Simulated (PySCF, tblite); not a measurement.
# C₄H₁₂Ge₂: geometry, infrared bands and NMR shifts

Aim: predict the infrared bands and NMR shifts of C₄H₁₂Ge₂ (`C=[CH][GeH2][C@H](C)[GeH3]`).

Computed with tblite 0.8.0 and PySCF 2.14.0, with density-fitted response routines of our own, on a single molecule in the gas phase. Atoms count from 0, in the outputs and in this text.

## Step 1: The molecule as given

18 atoms, charge 0, multiplicity 1; geometry from: force field or distance geometry start.

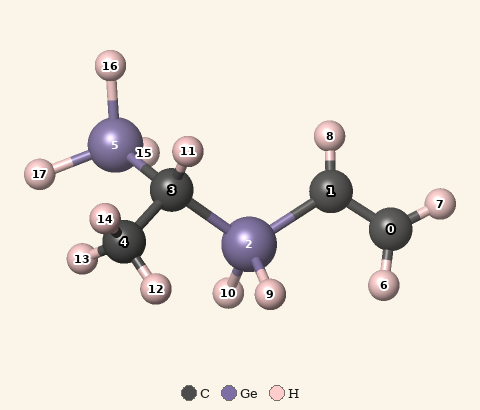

As it starts; carbon dark grey, germanium purple, hydrogen pink, atoms numbered.

## Step 2: Relaxing the molecule with GFN2-xTB

Job settings and geometry (Å):

```
{"job": {"kind": "relax", "xc": "GFN2-xTB", "basis": "xTB"}, "charge": 0, "multiplicity": 1}
C      3.398100     0.641600    -0.006400
C      2.089700     0.967000     0.186400
Ge     0.829500    -0.415200    -0.200000
C     -0.948100    -0.087000     0.459300
C     -1.625800    -1.463000     0.527900
Ge    -2.054000     1.037700    -0.638200
H      3.560700    -0.361200    -0.378500
H      4.194800     1.356300     0.194500
H      1.774000     1.906700     0.555500
H      1.344700    -1.684200     0.560200
H      0.848600    -0.792100    -1.710300
H     -0.948800     0.274900     1.520500
H     -0.825300    -2.235700     0.521000
H     -2.214700    -1.603700    -0.405100
H     -2.206200    -1.558000     1.453100
H     -1.324500     1.635300    -1.836200
H     -2.609800     2.185200     0.266900
H     -3.291800     0.201900    -1.082300
```

Started as:

```
$ OMP_NUM_THREADS=1 python probes_run.py task.json out
```

This one command runs all jobs of the session in turn.

Standard output:

```text
step      E/eV     max force
  0    -501.56574    2.624
  1    -501.72533    2.047
  2    -501.81623    0.570
  3    -501.86754    0.463
  4    -501.90944    0.521
  5    -501.95266    0.490
  6    -501.98030    0.349
  7    -501.99846    0.389
  8    -502.01541    0.341
  9    -502.03115    0.348
 10    -502.04277    0.314
 11    -502.05159    0.270
 12    -502.05984    0.235
 13    -502.06741    0.230
 14    -502.07373    0.231
 15    -502.07848    0.162
 16    -502.08231    0.183
 17    -502.08629    0.152
 18    -502.09059    0.174
 19    -502.09458    0.120
 20    -502.09796    0.155
 21    -502.10126    0.132
 22    -502.10553    0.161
 23    -502.11110    0.174
 24    -502.11723    0.201
 25    -502.12306    0.196
 26    -502.12859    0.166
 27    -502.13440    0.199
 28    -502.14101    0.178
 29    -502.14761    0.180
 30    -502.15369    0.170
 31    -502.16171    0.216
 32    -502.17076    0.252
 33    -502.17813    0.207
 34    -502.18277    0.230
 35    -502.18395    0.149
 36    -502.19001    0.184
 37    -502.19347    0.203
 38    -502.19728    0.123
 39    -502.19969    0.094
 40    -502.20194    0.118
 41    -502.20443    0.111
 42    -502.20644    0.088
 43    -502.20755    0.061
 44    -502.20815    0.083
 45    -502.20876    0.059
 46    -502.20934    0.046
 47    -502.21034    0.055
 48    -502.21089    0.055
 49    -502.21158    0.057
 50    -502.21208    0.054
 51    -502.21263    0.056
 52    -502.21315    0.050
 53    -502.21365    0.068
 54    -502.21409    0.066
 55    -502.21454    0.044
 56    -502.21488    0.037
 57    -502.21511    0.032
 58    -502.21533    0.033
 59    -502.21558    0.026
 60    -502.21588    0.035
 61    -502.21617    0.042
 62    -502.21641    0.041
 63    -502.21663    0.034
 64    -502.21696    0.042
 65    -502.21753    0.057
 66    -502.21838    0.066
 67    -502.21929    0.058
 68    -502.22010    0.061
 69    -502.22085    0.063
 70    -502.22168    0.060
 71    -502.22276    0.081
 72    -502.22391    0.096
 73    -502.22486    0.085
 74    -502.22553    0.063
 75    -502.22627    0.056
 76    -502.22717    0.091
 77    -502.22794    0.086
 78    -502.22876    0.056
 79    -502.22944    0.053
 80    -502.22997    0.056
 81    -502.23114    0.064
 82    -502.23240    0.067
 83    -502.23319    0.106
 84    -502.23430    0.116
 85    -502.23525    0.077
 86    -502.23713    0.090
 87    -502.23785    0.069
 88    -502.23847    0.075
 89    -502.23917    0.059
 90    -502.23968    0.070
 91    -502.24046    0.057
 92    -502.24101    0.053
 93    -502.24144    0.045
 94    -502.24173    0.043
 95    -502.24200    0.040
 96    -502.24225    0.039
 97    -502.24253    0.041
 98    -502.24281    0.040
 99    -502.24299    0.025
100    -502.24309    0.031
101    -502.24318    0.028
102    -502.24328    0.031
103    -502.24337    0.027
104    -502.24342    0.015
105    -502.24345    0.014
106    -502.24348    0.015
107    -502.24355    0.019
108    -502.24364    0.026
109    -502.24377    0.030
110    -502.24392    0.033
111    -502.24408    0.023
112    -502.24423    0.026
113    -502.24434    0.025
114    -502.24442    0.024
115    -502.24447    0.042
116    -502.24456    0.026
117    -502.24470    0.026
118    -502.24503    0.031
119    -502.24534    0.033
120    -502.24562    0.024
121    -502.24573    0.018
122    -502.24578    0.018
123    -502.24584    0.039
124    -502.24591    0.023
125    -502.24604    0.016
126    -502.24609    0.015
127    -502.24616    0.018
128    -502.24620    0.017
129    -502.24624    0.018
130    -502.24629    0.016
131    -502.24635    0.019
132    -502.24644    0.030
133    -502.24654    0.030
134    -502.24666    0.025
135    -502.24677    0.025
136    -502.24691    0.029
137    -502.24711    0.035
138    -502.24733    0.035
139    -502.24753    0.031
140    -502.24773    0.034
141    -502.24793    0.039
142    -502.24815    0.047
143    -502.24838    0.047
144    -502.24859    0.044
145    -502.24878    0.039
146    -502.24896    0.034
147    -502.24914    0.035
148    -502.24933    0.036
149    -502.24941    0.056
150    -502.24976    0.046
151    -502.25020    0.050
152    -502.25164    0.092
153    -502.24975    0.213
154    -502.25340    0.100
155    -502.25463    0.109
156    -502.25606    0.231
157    -502.25875    0.106
158    -502.26110    0.090
159    -502.26299    0.244
160    -502.26668    0.070
161    -502.26866    0.079
162    -502.26828    0.264
163    -502.27237    0.083
164    -502.27381    0.079
165    -502.27490    0.235
166    -502.27884    0.076
167    -502.28021    0.082
168    -502.28252    0.089
169    -502.28352    0.080
170    -502.28463    0.074
171    -502.28566    0.090
172    -502.28670    0.077
173    -502.28798    0.110
174    -502.28944    0.127
175    -502.29095    0.121
176    -502.29250    0.131
177    -502.29397    0.107
178    -502.29555    0.076
179    -502.29725    0.120
180    -502.29878    0.124
181    -502.30053    0.087
182    -502.30175    0.074
183    -502.30215    0.059
184    -502.30265    0.054
185    -502.30324    0.052
186    -502.30363    0.059
187    -502.30404    0.044
188    -502.30439    0.045
189    -502.30471    0.035
190    -502.30501    0.041
191    -502.30531    0.045
192    -502.30565    0.036
193    -502.30594    0.036
194    -502.30620    0.036
195    -502.30649    0.037
196    -502.30685    0.058
197    -502.30731    0.056
198    -502.30782    0.044
199    -502.30828    0.045
200    -502.30866    0.037
201    -502.30892    0.041
202    -502.30912    0.042
203    -502.30932    0.037
204    -502.30948    0.029
205    -502.30957    0.020
206    -502.30964    0.021
207    -502.30970    0.019
208    -502.30977    0.018
209    -502.30984    0.023
210    -502.30990    0.023
211    -502.30997    0.031
212    -502.31008    0.036
213    -502.31020    0.042
214    -502.31032    0.035
215    -502.31042    0.021
216    -502.31051    0.024
217    -502.31062    0.031
218    -502.31078    0.041
219    -502.31100    0.050
220    -502.31125    0.046
221    -502.31152    0.038
222    -502.31178    0.047
223    -502.31204    0.038
224    -502.31228    0.038
225    -502.31249    0.028
226    -502.31271    0.048
227    -502.31294    0.049
228    -502.31316    0.030
229    -502.31331    0.025
230    -502.31339    0.021
231    -502.31342    0.022
232    -502.31344    0.025
233    -502.31347    0.010
234    -502.31349    0.010
235    -502.31350    0.012
236    -502.31351    0.010
```

Relaxation path: (not every step is listed)

```
step  energy from step 0 (eV)  largest force (eV/Å)
   0                   0.0000                2.6236
   1                  -0.1596                2.0472
   2                  -0.2505                0.5698
   3                  -0.3018                0.4632
   4                  -0.3437                0.5208
   5                  -0.3869                0.4899
   6                  -0.4146                0.3493
   7                  -0.4327                0.3891
   8                  -0.4497                0.3410
  30                  -0.5879                0.1697
  52                  -0.6474                0.0496
  74                  -0.6598                0.0630
  96                  -0.6765                0.0387
 118                  -0.6793                0.0305
 140                  -0.6820                0.0336
 162                  -0.7025                0.2636
 184                  -0.7369                0.0544
 206                  -0.7439                0.0212
 228                  -0.7474                0.0304
 231                  -0.7477                0.0219
 232                  -0.7477                0.0251
 233                  -0.7477                0.0105
 234                  -0.7477                0.0103
 235                  -0.7478                0.0117
 236                  -0.7478                0.0097
```

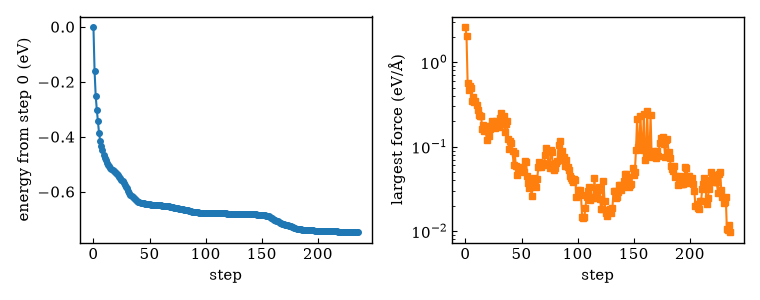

Energy and largest force along the relaxation.

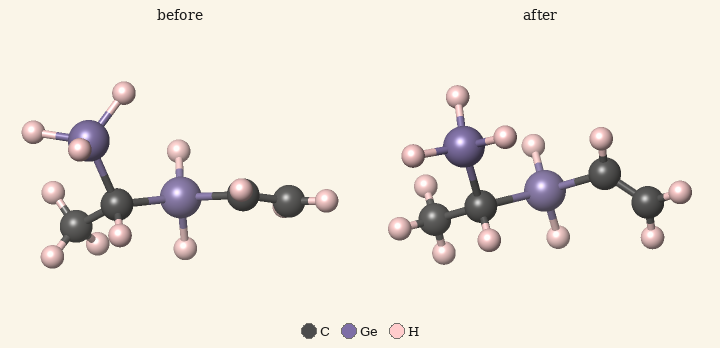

Before and after, at one scale.

Distances of close pairs at the start and the end, largest changes first:

```
   bond  before (Å)  after (Å)  change (Å)
Ge5–H16       1.564      1.497      -0.067
 Ge2–C3       1.924      1.987      +0.063
Ge5–H17       1.558      1.501      -0.057
 Ge2–H9       1.566      1.512      -0.055
 C3–Ge5       1.922      1.973      +0.051
Ge2–H10       1.557      1.509      -0.048
 C1–Ge2       1.910      1.949      +0.039
  C0–C1       1.362      1.323      -0.039
```

The final coordinates are the input of the step that follows.

## Step 3: Infrared spectrum with GFN2-xTB

Job settings and geometry (Å):

```
{"job": {"kind": "ir", "xc": "GFN2-xTB", "basis": "xTB"}, "charge": 0, "multiplicity": 1}
C      3.147203     0.995689     0.360236
C      2.004283     0.930696    -0.302292
Ge     0.882882    -0.661146    -0.395171
C     -0.882710    -0.391815     0.476363
C     -1.735367    -1.650412     0.381730
Ge    -1.805336     1.152622    -0.333130
H      3.537321     0.136563     0.884599
H      3.744013     1.894488     0.410248
H      1.638359     1.812227    -0.816580
H      1.594728    -1.830093     0.246653
H      0.653168    -1.044088    -1.836571
H     -0.700634    -0.157337     1.528945
H     -1.232241    -2.498588     0.848346
H     -1.925254    -1.904842    -0.661271
H     -2.698293    -1.508113     0.875449
H     -1.960804     0.987460    -1.812146
H     -1.083003     2.442911    -0.101365
H     -3.187074     1.300095     0.234300
```

Standard output:

```text
mode    cm-1     km/mol
  1      32.6      0.15
  2      49.1      0.01
  3      89.8      0.34
  4     123.4      0.40
  5     135.5      0.92
  6     202.6      0.20
  7     217.2      1.02
  8     250.6      1.35
  9     257.3      1.47
 10     398.1     25.79
 11     423.3      9.71
 12     475.7      0.71
 13     500.6     39.55
 14     545.3     89.39
 15     589.3     92.07
 16     637.0    212.59
 17     668.4     54.32
 18     683.7    213.56
 19     780.1    464.75
 20     832.7    132.94
 21     854.8    124.57
 22     863.0    124.80
 23     913.9     22.25
 24     980.6      9.09
 25     993.1      7.96
 26    1023.3     15.58
 27    1035.6     18.77
 28    1067.6     14.61
 29    1112.9     16.45
 30    1248.2      3.50
 31    1253.7      4.35
 32    1401.9      1.76
 33    1416.5      1.44
 34    1493.5      2.37
 35    1497.3      3.77
 36    1656.5      6.72
 37    1898.2    323.12
 38    1954.4    197.73
 39    1967.6    480.69
 40    2043.4    497.30
 41    2061.5    510.47
 42    2908.7     48.02
 43    2974.0     53.73
 44    2982.1     47.12
 45    2996.5     21.99
 46    3008.5     45.64
 47    3062.1     32.92
 48    3085.1     45.79
```

Which atoms move in the most intense modes:

```
cm⁻¹  km/mol                         atoms
 637   212.6              C3 43 %, H9 21 %
 684   213.6    H10 38 %, H9 37 %, C3 12 %
 780   464.8  H16 31 %, H17 30 %, H15 29 %
1898   323.1             H9 63 %, H10 36 %
1954   197.7  H17 49 %, H16 27 %, H15 23 %
1968   480.7             H10 62 %, H9 35 %
2043   497.3  H17 49 %, H16 30 %, H15 19 %
2062   510.5            H15 57 %, H16 41 %
```

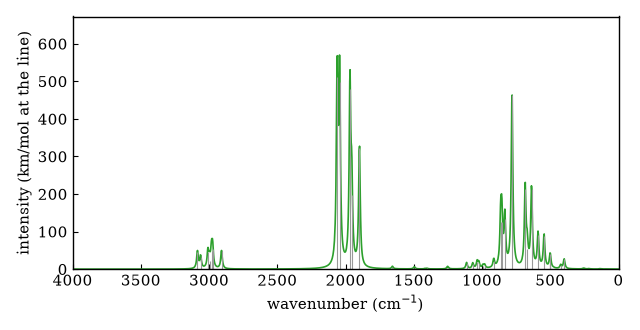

The infrared spectrum from these modes, unscaled. Lines are broadened to a width of 14 cm⁻¹ (Lorentzian).

## Step 4: NMR shieldings: PBE0/pcSseg-1

Same as in step 3 but for these lines:

```diff
@@ -1,2 +1,2 @@
-{"job": {"kind": "ir", "xc": "GFN2-xTB", "basis": "xTB"}, "charge": 0, "multiplicity": 1}
+{"job": {"kind": "nmr", "xc": "PBE0", "basis": "pcSseg-1"}, "charge": 0, "multiplicity": 1}
 C      3.147203     0.995689     0.360236
```

Method: GIAO PBE0/pcSseg-1 NMR shielding, non-relativistic, gas phase.

Standard output:

```text
coarse grid: 65216 points
cycle   1  E = -4312.3151248722  dE = -1.017e+00  |g| = 1.228e+00  |ddm| = 3.891e+00
cycle   2  E = -4312.2663951982  dE =  4.873e-02  |g| = 1.244e+00  |ddm| = 1.197e+00
cycle   3  E = -4312.4229376392  dE = -1.565e-01  |g| = 1.331e-01  |ddm| = 7.932e-01
cycle   4  E = -4312.4255799545  dE = -2.642e-03  |g| = 6.069e-02  |ddm| = 1.577e-01
cycle   5  E = -4312.4265307100  dE = -9.508e-04  |g| = 6.525e-03  |ddm| = 6.074e-02
cycle   6  E = -4312.4265416361  dE = -1.093e-05  |g| = 1.684e-03  |ddm| = 9.468e-03
cycle   7  E = -4312.4265422977  dE = -6.616e-07  |g| = 5.054e-04  |ddm| = 1.993e-03
final grid: 135376 points
cycle   8  E = -4312.4265424393  dE = -6.014e-08  |g| = 6.413e-04  |ddm| = 2.265e-03
cycle   9  E = -4312.4265423968  dE =  4.250e-08  |g| = 8.438e-04  |ddm| = 8.987e-04
cycle  10  E = -4312.4265424859  dE = -8.906e-08  |g| = 8.629e-05  |ddm| = 5.260e-04
cycle  11  E = -4312.4265424877  dE = -1.860e-09  |g| = 1.258e-05  |ddm| = 7.591e-05
cycle  12  E = -4312.4265424878  dE = -4.002e-11  |g| = 2.942e-06  |ddm| = 1.385e-05
converged SCF energy = -4312.4265424878

GIAO shielding tensors (ppm)
atom      isotropic    diamagn.    paramagn.     s11        s22        s33       span
  0 C       45.503     253.254    -207.751    -78.055     55.138    159.427    237.482
  1 C       44.480     260.616    -216.136    -73.724     33.358    173.805    247.530
  2 Ge    1437.626    2756.886   -1319.259   1338.007   1419.081   1555.791    217.783
  3 C      181.238     252.664     -71.426    171.491    177.193    195.031     23.540
  4 C      169.296     245.443     -76.147    155.719    163.596    188.574     32.855
  5 Ge    1545.520    2756.855   -1211.335   1447.289   1487.958   1701.313    254.024
  6 H       25.557      31.362      -5.805     21.403     24.050     31.217      9.814
  7 H       25.279      28.316      -3.037     21.755     24.224     29.857      8.102
  8 H       25.115      32.942      -7.828     22.168     23.381     29.794      7.626
  9 H       27.510      31.317      -3.807     21.068     22.715     38.746     17.679
 10 H       27.589      30.814      -3.225     21.558     23.117     38.091     16.533
 11 H       30.958      33.649      -2.691     27.374     27.778     37.721     10.347
 12 H       30.133      29.543       0.591     24.218     28.036     38.146     13.928
 13 H       30.573      30.101       0.471     26.483     28.274     36.961     10.478
 14 H       30.115      29.001       1.114     24.308     27.854     38.182     13.875
 15 H       28.255      30.384      -2.129     21.640     23.909     39.218     17.578
 16 H       28.023      30.694      -2.671     20.449     24.013     39.608     19.159
 17 H       28.113      29.951      -1.839     21.301     22.648     40.389     19.087
```

Run time: 32 s. Hardware: 1 thread of Arm Neoverse V2, shared host; peak memory 1 GiB.

The references, computed at this level on geometries of the same kind, shield at (ppm): 1H TMS 31.72, 13C TMS 186.9, 73Ge GeMe4 1331. Their shielding less the atom's gives the shift. The references are single molecules in the gas phase. Atoms listed in one row are averaged.

```
        atoms                            environment  σ (ppm)  δ (ppm)
           C1                              alkene CH     44.5    142.4
           C0                   terminal =CH2 carbon     45.5    141.4
           C4                          methyl carbon    169.3     17.6
           C3                  sp3 CH bonded to 2 Ge    181.2      5.7
           H8               hydrogen on an alkene CH    25.11     6.60
           H7     hydrogen on a terminal =CH2 carbon    25.28     6.44
           H6     hydrogen on a terminal =CH2 carbon    25.56     6.16
           H9  hydrogen on a germanium bonded to 2 C    27.51     4.21
          H10  hydrogen on a germanium bonded to 2 C    27.59     4.13
H15, H16, H17    hydrogen on a germanium bonded to C    28.13     3.59
H12, H13, H14            hydrogen on a methyl carbon    30.27     1.44
          H11   hydrogen on an sp3 CH bonded to 2 Ge    30.96     0.76
          Ge2           germanium bonded to 2 C, 2 H     1438     -107
          Ge5             germanium bonded to C, 3 H     1546     -215
```

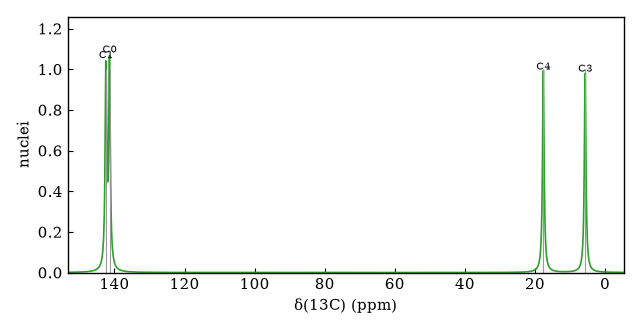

13C lines at the computed shifts, without couplings. Lines are broadened to a width of 0.55 ppm (Lorentzian).

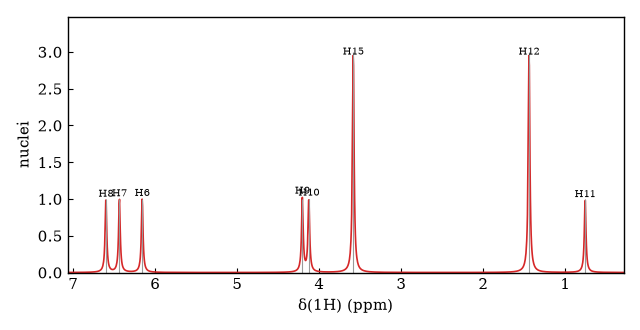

1H lines at the computed shifts, without couplings. Lines are broadened to a width of 0.02 ppm (Lorentzian).

The run also stored atomic charges by several schemes (e):

```
atoms  Mulliken    IAO  Hirshfeld  ESP fit
   C0     -0.13  -0.28      -0.09    -0.34
   C1     -0.50  -0.38      -0.13    -0.27
  Ge2      0.54   0.62       0.33     0.29
   C3     -0.82  -0.56      -0.17    -0.06
   C4     -0.20  -0.41      -0.12    -0.44
  Ge5      0.27   0.46       0.29     0.17
```

ESP fit charges:

C0 -0.34; C1 -0.27; Ge2 0.29; C3 -0.06; C4 -0.44; Ge5 0.17; H6 0.17; H7 0.17; H8 0.17; H9 -0.07; H10 -0.07; H11 0.09; H12 0.12; H13 0.13; H14 0.13; H15 -0.05; H16 -0.07; H17 -0.05

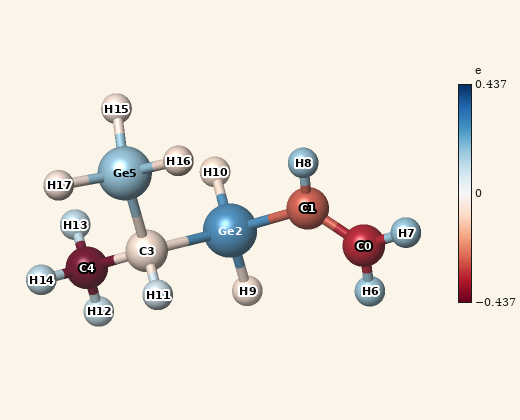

ESP fit charges, as colours on the atoms.

Mayer bond orders: C0–C1 1.96, C1–Ge2 0.89, Ge2–C3 0.88, C3–C4 1.00, C3–Ge5 0.90.

## Step 5: Summary of results

| quantity | value |
| --- | --- |
| strongest single infrared mode (GFN2-xTB) | 2062 cm⁻¹, 510 km/mol |
| zero-point energy (GFN2-xTB) | 82.4 kcal/mol |
| 13C shifts against TMS (PBE0/pcSseg-1) | 142.4, 141.4, 17.6, 5.7 ppm |
| 1H shifts against TMS (PBE0/pcSseg-1, means over atoms taken as alike) | 6.60, 6.44, 6.16, 4.21, 4.13, 3.59, 1.44, 0.76 ppm |
| 73Ge shifts against GeMe4 (PBE0/pcSseg-1) | -107, -215 ppm |

What this shows: Over 236 steps the energy fell by 0.748 eV; of the close pairs, Ge5–H16 changed most, 1.564 to 1.497 Å. No mode is imaginary among the 48: a minimum at this level. The strongest single mode, at 2062 cm⁻¹, moves mainly H15 and H16. Unscaled tight-binding wavenumbers are off by several per cent, some by more. Its intensities can rank the bands wrongly. The most deshielded carbon is C1 (alkene CH), at 142.4 ppm: as expected for a trigonal carbon in a double bond. H8 (hydrogen on an alkene CH) lies farthest downfield among hydrogen, at 6.60 ppm; olefinic region. Spin-orbit coupling is left out, which matters for shieldings and couplings at and beside the heavy atoms.
